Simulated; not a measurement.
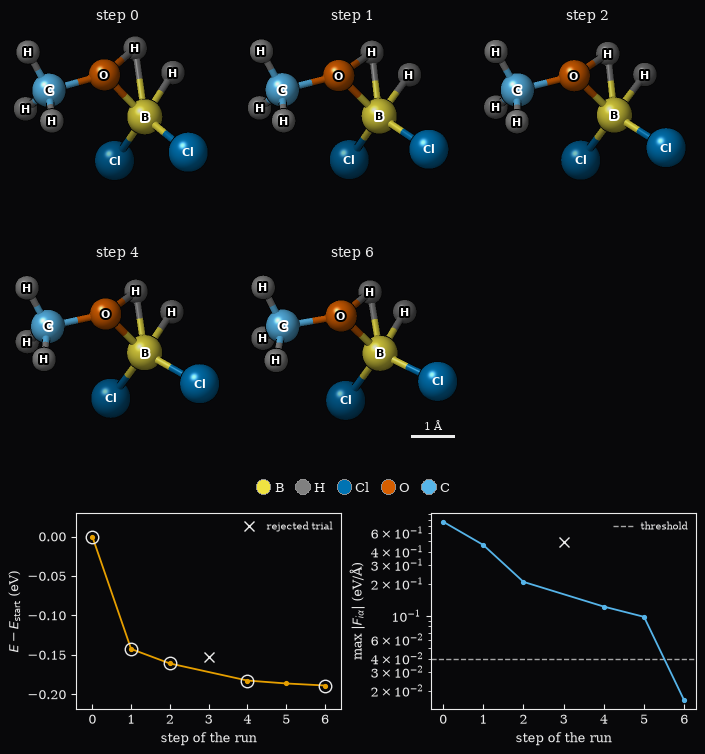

Frames of a constrained relaxation of CH5BCl2O, marked on the history of the run. Style: ball-and-stick. Shown at a tilt.

The reaction that was planned forms B1–O6, H2–H5 and breaks B1–H2, H5–O6 (atoms numbered from 1 in input order).

Computed with RKS PBE0-D4/def2-SVP. (held fixed: the distance between atoms 1 (B) and 6 (O), the distance between atoms 2 (H) and 5 (H), the distance between atoms 1 (B) and 2 (H), the distance between atoms 5 (H) and 6 (O), counting from 1; force threshold 0.04 eV/Å; at most 150 steps)

What happens along the run?

Answer. The atom that moves furthest after the best rigid fit is a Cl atom (0.43 Å). Largest moves by element: Cl 0.43 Å, H 0.29 Å, O 0.26 Å, C 0.05 Å, B 0.05 Å. Some distances before and after: B–H 1.682 → 1.489 Å, C–O 1.428 → 1.416 Å, B–Cl 1.780 → 1.791 Å, B–Cl 1.793 → 1.801 Å. Among the angles between lasting bonds that change: H–B–O 89.9° → 98.8°, H–B–Cl 112.8° → 104.6°, H–B–Cl 106.7° → 104.5°. The energy falls by 0.189 eV in 5 accepted moves (6 points after the start). Largest force component left free by the constraints: 0.76 eV/Å at the start, 0.016 eV/Å at the end. The line search rejected the trial step at point 3 of the run, counted from 0. From step 0 to 1: a Cl atom moves most (0.17 Å), energy −0.142 eV. From step 1 to 2: a Cl atom moves most (0.11 Å), energy −0.018 eV. From step 2 to 4: a Cl atom moves most (0.10 Å), energy −0.022 eV. From step 4 to 6: a Cl atom moves most (0.10 Å), energy −0.006 eV.

Cost: a run of the PBE0-D4/def2-SVP calculation behind this (10 atoms in its input) took 14 s of wall time on 4 threads of Arm Neoverse V1. The command was `dft run in.yaml --threads 4 --pin off --events-out ev --progress --plain --max-ram 9574MiB`. The host was shared, so the time is rough. The program was a development build.
